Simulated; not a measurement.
**Nudged elastic band, with input and output: CH₄B**

The run: nudged elastic band of CH₄B, multiplicity 2, SMILES [BH]C. Method and program: UKS B3LYP-D4/def2-SVP.

It belongs to a series of runs on one base structure; here: band between the two ends. Figures and captions count atoms from 1; the log counts them from 0 in places.

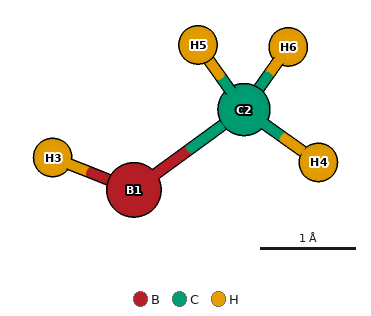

*The starting structure (ball-and-stick view, seen at a tilt; atoms are numbered from 1 in the order of the input).*

Bond lengths as drawn: B–C 1.54 Å, B–H 1.21 Å and C–H 1.10 to 1.11 Å.

### Input
```yaml
crystal:
  periodic: [false, false, false]
  atoms:
    - { symbol: B, position_ang: [0.337792, -1.071105, 0.124744] }
    - { symbol: C, position_ang: [-0.290529, 0.299718, -0.208567] }
    - { symbol: H, position_ang: [1.172979, -1.32544, 0.960124] }
    - { symbol: H, position_ang: [-1.176375, 0.278591, -0.862302] }
    - { symbol: H, position_ang: [0.506791, 0.851156, -0.753197] }
    - { symbol: H, position_ang: [-0.508559, 0.902981, 0.692998] }
magnetization:
  spin_polarized: true
  initial_magnetization: 1
basis:
  gaussian: { orbitals: def2-SVP }
hamiltonian:
  xc: b3lyp
  dispersion: d4
neb:
  order_check: false
  images: 5
  f_tol: 0.05
  max_iterations: 60
  initial_path: idpp
  optimiser: fire
  climbing: true
  final_atoms:
    - { symbol: B, position_ang: [0.84237997, -0.70179085, 0.26656295] }
    - { symbol: C, position_ang: [-0.14227947, 0.37044308, -0.24740504] }
    - { symbol: H, position_ang: [0.59304539, -1.70967139, 0.88356025] }
    - { symbol: H, position_ang: [-1.08008962, -0.0592426, -0.64707442] }
    - { symbol: H, position_ang: [0.26543056, 1.09904196, -0.96503323] }
    - { symbol: H, position_ang: [-0.43638782, 0.93712079, 0.66318949] }
```

Command:
```bash
dft run input.yaml --threads 1 --pin off --max-ram 2048MiB --backend cpu --events-out ev --progress --plain --runs-dir out
```

### Log
```
Engine: dft, x86_64-unknown-linux-gnu
Functional definition: B3LYP
  parameter a0 = 0.2
  parameter ax = 0.72
  parameter ac = 0.81
  exchange = (1 - a0 - ax)*slater_x + ax*b88_x + a0*exact_x
  correlation = (1 - ac)*vwn_rpa_c + ac*lyp_c
546 factors; integrals over basis functions are off by at most 2.9e-4 eV
mean field evaluation 1: about -1770.4824 eV, gradient 3.0e1 eV
mean field evaluation 2: about -1768.9282 eV, gradient 3.3e1 eV
mean field evaluation 4: about -1774.8438 eV, gradient 4.4e-1 eV
mean field evaluation 8: about -1774.8447 eV, gradient 5.1e-3 eV
mean field evaluation 16: about -1774.8447 eV, gradient 2.0e-5 eV
mean field -1774.84470010 eV, -65.2243396956 hartree, gradient 2.0e-5 eV, S^2 0.751232; 2 other end points of the search recorded, 0 dependent functions left out
the calculation of the forces begins
reference -1774.84489122 eV, -65.2243467193 hartree; 8, 7 occupied and 40, 41 virtual orbitals, 546 factors
546 factors; integrals over basis functions are off by at most 5.5e-4 eV
mean field evaluation 32: about -1774.8447 eV, gradient 3.6e-4 eV
mean field -1774.84471327 eV, -65.2243401796 hartree, gradient 8.7e-5 eV, S^2 0.751236; 2 other end points of the search recorded, 0 dependent functions left out
[... from here on the field's lines of each further geometry are left out, up to the last ...]
NEB iter   1: max|band force component| = 8.691e-1 eV/Å  barrier→ = 0.1209 eV  barrier← = 0.1209 eV  Δτ_max = 0.0155 Å  (262 SCF iters)
NEB iter   2: max|band force component| = 6.065e-1 eV/Å  barrier→ = 0.0910 eV  barrier← = 0.0910 eV  Δτ_max = 0.0274 Å  (143 SCF iters)
NEB iter   3: max|band force component| = 5.066e-1 eV/Å  barrier→ = 0.0687 eV  barrier← = 0.0687 eV  Δτ_max = 0.0325 Å  (140 SCF iters)
NEB iter   4: max|band force component| = 3.929e-1 eV/Å  barrier→ = 0.0462 eV  barrier← = 0.0462 eV  CI = image 4  Δτ_max = 0.0299 Å  (140 SCF iters)
NEB iter   5: max|band force component| = 4.045e-1 eV/Å  barrier→ = 0.0354 eV  barrier← = 0.0354 eV  CI = image 3  Δτ_max = 0.0020 Å  (140 SCF iters)
NEB iter   6: max|band force component| = 3.534e-1 eV/Å  barrier→ = 0.0332 eV  barrier← = 0.0332 eV  CI = image 3  Δτ_max = 0.0036 Å  (114 SCF iters)
NEB iter   7: max|band force component| = 2.628e-1 eV/Å  barrier→ = 0.0299 eV  barrier← = 0.0299 eV  CI = image 3  Δτ_max = 0.0047 Å  (122 SCF iters)
NEB iter   8: max|band force component| = 2.293e-1 eV/Å  barrier→ = 0.0272 eV  barrier← = 0.0272 eV  CI = image 3  Δτ_max = 0.0051 Å  (122 SCF iters)
NEB iter   9: max|band force component| = 2.613e-1 eV/Å  barrier→ = 0.0254 eV  barrier← = 0.0254 eV  CI = image 3  Δτ_max = 0.0055 Å  (126 SCF iters)
NEB iter  10: max|band force component| = 2.939e-1 eV/Å  barrier→ = 0.0242 eV  barrier← = 0.0243 eV  CI = image 3  Δτ_max = 0.0059 Å  (128 SCF iters)
NEB iter  11: max|band force component| = 2.123e-1 eV/Å  barrier→ = 0.0233 eV  barrier← = 0.0233 eV  CI = image 3  Δτ_max = 0.0072 Å  (127 SCF iters)
NEB iter  12: max|band force component| = 1.588e-1 eV/Å  barrier→ = 0.0228 eV  barrier← = 0.0228 eV  CI = image 3  Δτ_max = 0.0009 Å  (126 SCF iters)
NEB iter  13: max|band force component| = 1.498e-1 eV/Å  barrier→ = 0.0225 eV  barrier← = 0.0225 eV  CI = image 3  Δτ_max = 0.0017 Å  (102 SCF iters)
NEB iter  14: max|band force component| = 1.325e-1 eV/Å  barrier→ = 0.0219 eV  barrier← = 0.0219 eV  CI = image 3  Δτ_max = 0.0025 Å  (112 SCF iters)
NEB iter  15: max|band force component| = 1.091e-1 eV/Å  barrier→ = 0.0214 eV  barrier← = 0.0214 eV  CI = image 3  Δτ_max = 0.0031 Å  (115 SCF iters)
NEB iter  16: max|band force component| = 1.003e-1 eV/Å  barrier→ = 0.0210 eV  barrier← = 0.0210 eV  CI = image 3  Δτ_max = 0.0037 Å  (117 SCF iters)
NEB iter  17: max|band force component| = 9.657e-2 eV/Å  barrier→ = 0.0208 eV  barrier← = 0.0208 eV  CI = image 3  Δτ_max = 0.0040 Å  (118 SCF iters)
NEB iter  18: max|band force component| = 9.391e-2 eV/Å  barrier→ = 0.0208 eV  barrier← = 0.0208 eV  CI = image 3  Δτ_max = 0.0005 Å  (119 SCF iters)
NEB iter  19: max|band force component| = 9.051e-2 eV/Å  barrier→ = 0.0207 eV  barrier← = 0.0207 eV  CI = image 3  Δτ_max = 0.0010 Å  (102 SCF iters)
NEB iter  20: max|band force component| = 8.844e-2 eV/Å  barrier→ = 0.0205 eV  barrier← = 0.0205 eV  CI = image 3  Δτ_max = 0.0015 Å  (108 SCF iters)
NEB iter  21: max|band force component| = 8.637e-2 eV/Å  barrier→ = 0.0204 eV  barrier← = 0.0204 eV  CI = image 3  Δτ_max = 0.0021 Å  (110 SCF iters)
NEB iter  22: max|band force component| = 8.366e-2 eV/Å  barrier→ = 0.0202 eV  barrier← = 0.0202 eV  CI = image 3  Δτ_max = 0.0025 Å  (112 SCF iters)
NEB iter  23: max|band force component| = 8.044e-2 eV/Å  barrier→ = 0.0201 eV  barrier← = 0.0201 eV  CI = image 3  Δτ_max = 0.0030 Å  (114 SCF iters)
NEB iter  24: max|band force component| = 7.654e-2 eV/Å  barrier→ = 0.0200 eV  barrier← = 0.0200 eV  CI = image 3  Δτ_max = 0.0038 Å  (113 SCF iters)
NEB iter  25: max|band force component| = 7.093e-2 eV/Å  barrier→ = 0.0199 eV  barrier← = 0.0199 eV  CI = image 3  Δτ_max = 0.0048 Å  (115 SCF iters)
NEB iter  26: max|band force component| = 6.376e-2 eV/Å  barrier→ = 0.0198 eV  barrier← = 0.0198 eV  CI = image 3  Δτ_max = 0.0060 Å  (115 SCF iters)
NEB iter  27: max|band force component| = 5.716e-2 eV/Å  barrier→ = 0.0196 eV  barrier← = 0.0196 eV  CI = image 3  Δτ_max = 0.0074 Å  (118 SCF iters)
the calculation of the forces begins
reference -1774.84166238 eV, -65.2242280616 hartree; 8, 7 occupied and 40, 41 virtual orbitals, 546 factors
546 factors; integrals over basis functions are off by at most 3.4e-4 eV
mean field evaluation 960: about -1774.8256 eV, gradient 8.2e-6 eV
mean field -1774.82557276 eV, -65.2236367789 hartree, gradient 8.2e-6 eV, S^2 0.751283; 3 other end points of the search recorded, 0 dependent functions left out
the calculation of the forces begins
reference -1774.82576963 eV, -65.2236440137 hartree; 8, 7 occupied and 40, 41 virtual orbitals, 546 factors
NEB iter  28: max|band force component| = 4.884e-2 eV/Å  barrier→ = 0.0194 eV  barrier← = 0.0195 eV  CI = image 3  Δτ_max = 0.0000 Å  (297 SCF iters)
```

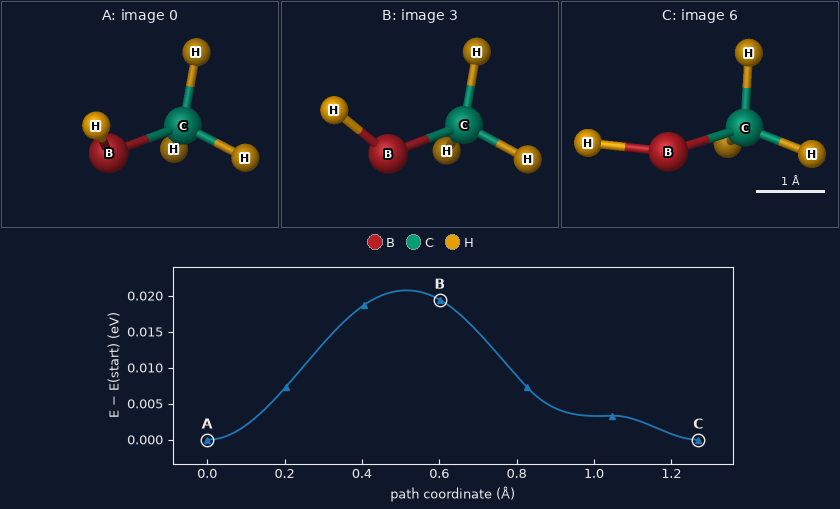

*Images of the last band (counted from 0; ball-and-stick, seen at a tilt) above the energy along the path; the line is a cubic interpolation that uses the forces.*

The highest image is number 3, 0.019 eV above the start and 0.019 eV above the end (the climbing image); start and end have the same energy. The path is 1.27 Å long. The band converged in 28 iterations.

```
Total energy: -1774.91412075 eV, -65.2268908574 hartree
Atom 0 at     0.565208    -0.965021     0.061380 Å, force     0.018657     0.002617     0.000776 eV/Å
Atom 1 at    -0.187139     0.358869    -0.210448 Å, force     0.008527    -0.007083    -0.006685 eV/Å
Atom 2 at     0.857259    -1.519379     1.093506 Å, force    -0.026517     0.010594     0.003920 eV/Å
Atom 3 at    -1.130577     0.108670    -0.735252 Å, force    -0.002780    -0.000857     0.006714 eV/Å
Atom 4 at     0.375052     0.981075    -0.930284 Å, force    -0.010815     0.014558    -0.010262 eV/Å
Atom 5 at    -0.437704     0.971687     0.674899 Å, force     0.012929    -0.019829     0.005538 eV/Å
Dipole moment:    -0.125458     0.199406     0.032992 e Å
this run last wrote the band of iteration 28 to [file]
```

### The last band as extended XYZ (Å, eV, eV/Å)
```
6
Properties=species:S:1:pos:R:3:forces:R:3 image=0 energy=-1774.93336
B     0.3378   -1.0711    0.1247    0.0108   0.0041   0.0071
C    -0.2905    0.2997   -0.2086   -0.0010  -0.0076  -0.0010
H     1.1730   -1.3254    0.9601   -0.0082   0.0017  -0.0074
H    -1.1764    0.2786   -0.8623    0.0009   0.0057   0.0022
H     0.5068    0.8512   -0.7532   -0.0021  -0.0038   0.0022
H    -0.5086    0.9030    0.6930   -0.0005  -0.0002  -0.0032
6
Properties=species:S:1:pos:R:3:forces:R:3 image=1 energy=-1774.92603
B     0.4169   -1.0393    0.0804   -0.0246  -0.0132   0.0070
C    -0.2640    0.3184   -0.2026   -0.0088  -0.0089  -0.0036
H     1.0707   -1.4019    1.0284    0.0236   0.0299  -0.0081
H    -1.1703    0.2379   -0.8250   -0.0059   0.0224  -0.0134
H     0.4684    0.8858   -0.8168    0.0150  -0.0158   0.0159
H    -0.4796    0.9350    0.6894    0.0007  -0.0145   0.0021
6
Properties=species:S:1:pos:R:3:forces:R:3 image=2 energy=-1774.91467
B     0.4910   -1.0052    0.0623   -0.0110  -0.0115   0.0044
C    -0.2260    0.3391   -0.2048   -0.0039  -0.0113  -0.0045
H     0.9647   -1.4679    1.0721    0.0085   0.0283  -0.0026
H    -1.1544    0.1788   -0.7820   -0.0079   0.0189  -0.0099
H     0.4222    0.9357   -0.8776    0.0079  -0.0048   0.0074
H    -0.4555    0.9555    0.6837    0.0064  -0.0195   0.0052
6
Properties=species:S:1:pos:R:3:forces:R:3 image=3 energy=-1774.91392
B     0.5652   -0.9650    0.0614    0.0187   0.0026   0.0008
C    -0.1871    0.3589   -0.2104    0.0085  -0.0071  -0.0067
H     0.8573   -1.5194    1.0935   -0.0265   0.0106   0.0039
H    -1.1306    0.1087   -0.7353   -0.0028  -0.0009   0.0067
H     0.3751    0.9811   -0.9303   -0.0108   0.0146  -0.0103
H    -0.4377    0.9717    0.6749    0.0129  -0.0198   0.0055
6
Properties=species:S:1:pos:R:3:forces:R:3 image=4 energy=-1774.92603
B     0.6522   -0.9098    0.0799    0.0238   0.0108   0.0050
C    -0.1464    0.3784   -0.2201    0.0146  -0.0028  -0.0085
H     0.7301   -1.5671    1.0898   -0.0422   0.0060  -0.0025
H    -1.0975    0.0261   -0.6749    0.0050  -0.0200   0.0140
H     0.3240    1.0210   -0.9821   -0.0191   0.0228  -0.0147
H    -0.4203    0.9873    0.6613    0.0178  -0.0168   0.0066
6
Properties=species:S:1:pos:R:3:forces:R:3 image=5 energy=-1774.93005
B     0.7552   -0.8277    0.1535   -0.0118  -0.0160  -0.0322
C    -0.1307    0.3769   -0.2440    0.0272   0.0127   0.0045
H     0.6130   -1.6194    1.0548   -0.0443   0.0328   0.0012
H    -1.0971   -0.0154   -0.6255    0.0477  -0.0498   0.0238
H     0.2941    1.0286   -1.0232   -0.0244   0.0269  -0.0073
H    -0.3924    0.9930    0.6382    0.0057  -0.0066   0.0101
6
Properties=species:S:1:pos:R:3:forces:R:3 image=6 energy=-1774.93338
B     0.7924   -0.7465    0.2963    0.0031  -0.0011  -0.0007
C    -0.1159    0.3690   -0.2641   -0.0064   0.0033   0.0066
H     0.4750   -1.7053    0.9585   -0.0006  -0.0009   0.0004
H    -1.0837   -0.0104   -0.6427   -0.0012  -0.0024  -0.0014
H     0.3392    1.0337   -1.0145    0.0035   0.0018  -0.0027
H    -0.3648    0.9955    0.6204    0.0017  -0.0007  -0.0023
```

### Summary

| quantity | value |
| --- | --- |
| outcome | converged |
| highest image above the start | 0.019 eV |
| highest image above the end | 0.019 eV |
| hardware | 1 thread of Intel Xeon @ 2.90GHz (Ice Lake), 16 GiB of memory available, shared host |
| wall time | 3.3 min |
| peak memory | 0.12 GiB |

Whether the highest image is a saddle point, and of what order, was not checked.
